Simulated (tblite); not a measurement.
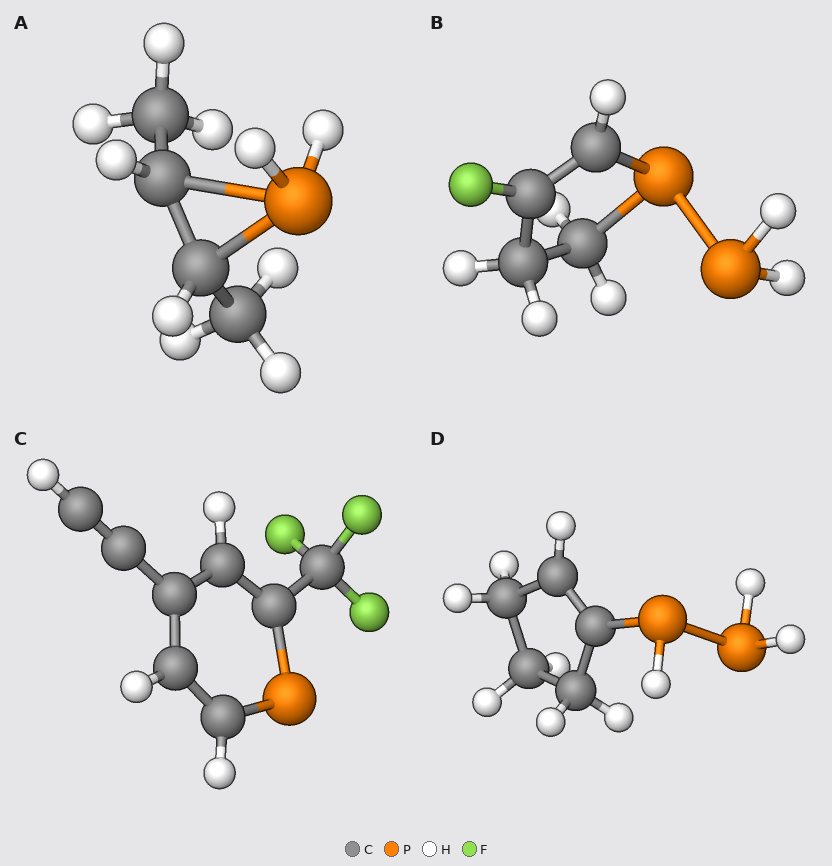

The picture comes from a calculation with tblite.

Which panel belongs to which SMILES?
(1) C#Cc1ccpc(C(F)(F)F)c1
(2) C[C@@H]1[PH2+][C@@H]1C
(3) PPC1=CCCC1
(4) FC1=CP(P)CC1

Answer. A is (2), B is (4), C is (1), D is (3).
